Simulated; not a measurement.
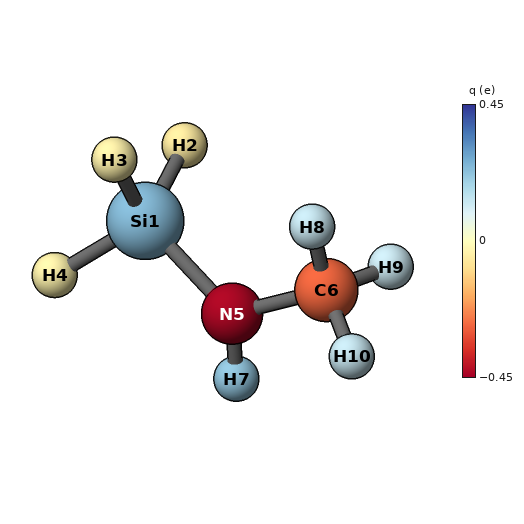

Atoms are coloured by their Mulliken charges. The computed structure is the end point of a PBE0-D4/def2-TZVP optimisation. Level of theory: RKS PBE0-D4/def2-TZVP.

Q: Which atom carries the highest charge (most positive or least negative)?

A: Si1 (0.24 e).

Q: And the lowest?

A: N5 (−0.43 e).

List the Mulliken charges.

```csv
atom,value (e)
Si1,0.24
H2,−0.05
H3,−0.04
H4,−0.03
N5,−0.43
C6,−0.28
H7,0.22
H8,0.13
H9,0.12
H10,0.13
```

Mulliken values depend strongly on the basis set and can even reverse the polarity of a bond.

The PBE0-D4/def2-TZVP vibrational analysis behind this (10 atoms in its input) took 45 s (wall time) on 4 threads of Arm Neoverse V2. The host was shared, and the program was a development build.
